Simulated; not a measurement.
# Charge states of Ba_Al in AlN

Ba on an Al site (Ba_Al) in AlN (F4̄3m), in a supercell of 54 atoms, by r²SCAN. Formation energies are given with chemical potentials of the pure elements. For Al that is the Al-rich limit. Other conditions shift all charge states alike, by an amount that depends on the compounds of Ba too. The solid line is the lowest formation energy, dotted lines continue each charge state, and the slope is the charge.

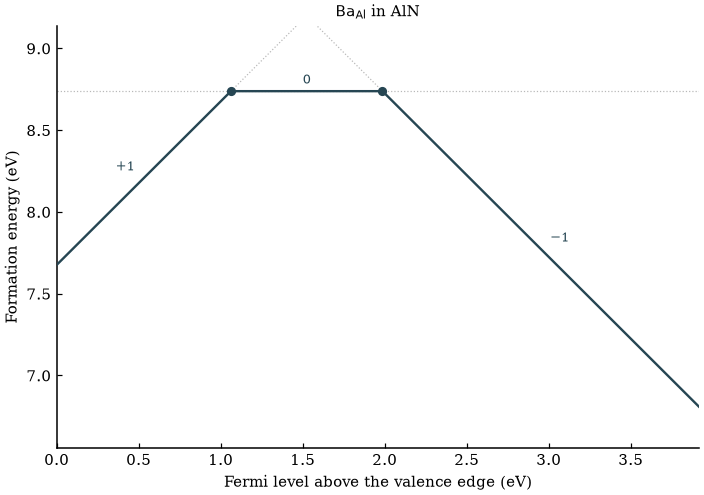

## Questions

1. Which charge state is the lowest with the Fermi level 2.4 eV above the valence edge, and what does the defect cost there?
2. Where is the level ε(0/−1)?

## Answers

1. −1, at 8.32 eV.
2. 1.99 eV above the valence edge, which is 1.93 eV below the conduction edge.

Charge states from +1 to −1 were run. Charged states carry corrections for the periodic images and the potential's zero, of up to 0.78 eV. The gap is 3.92 eV in r²SCAN, as a rule still less than the measured one. The chemical potential of Ba is that of the pure element; where a compound with the host's elements holds it more firmly, the true limit is lower, which raises all these energies alike and leaves the levels alone. Whether AlN takes this structure at room conditions isn't tested here.

Values given without a source come from calculations.

Measured cost of this study's runs, whether or not they are used above, all on 4 threads of Arm Neoverse V1, shared host:

| run | level | formula | atoms | charge | k-mesh | cutoff | runs | wall time |
| --- | --- | --- | --- | --- | --- | --- | --- | --- |
| relaxation of atoms | r2SCAN | BaAl26N27 | 54 | -1 | 1×1×1 | 500 eV | 1 | 59 s |
| relaxation of atoms | r2SCAN, spin-polarised | BaAl26N27 | 54 | 0 | 1×1×1 | 500 eV | 1 | 3.5 min |
| relaxation of atoms | r2SCAN | BaAl26N27 | 54 | +1 | 1×1×1 | 500 eV | 1 | 1.8 min |
| relaxation of atoms | r2SCAN, spin-polarised | BaAl26N27 | 54 | +1 | 1×1×1 | 500 eV | 1 | 2.8 min |
| relaxation of atoms and bands | r2SCAN | AlN | 2 | 0 | 3×3×3 | 500 eV | 1 | 2.1 s |
| SCF, from a saved state | r2SCAN | BaAl26N27 | 54 | -1 | 2×2×2 | 500 eV | 1 | 45 s |
| SCF, from a saved state | r2SCAN, spin-polarised | BaAl26N27 | 54 | 0 | 2×2×2 | 500 eV | 3 | 1.9 to 2.4 min each |
| SCF and fields at the nuclei, from a saved state | r2SCAN, spin-polarised | BaAl26N27 | 54 | 0 | 2×2×2 | 500 eV | 1 | 2 min |
| SCF, from a saved state | r2SCAN | BaAl26N27 | 54 | +1 | 2×2×2 | 500 eV | 1 | 51 s |
| SCF and fields at the nuclei, from a saved state | r2SCAN, spin-polarised | BaAl26N27 | 54 | +1 | 2×2×2 | 500 eV | 1 | 2.2 min |
| SCF and bands | r2SCAN | AlN | 2 | 0 | 6×6×6 | 500 eV | 1 | 1.6 s |
| place-levels (post-processing) | r2SCAN | BaAl26N27 | 54 | 0 | – | – | 1 | 0.45 s |

Each time is that of one step. Some steps read the files of earlier runs, which need not all be listed here.
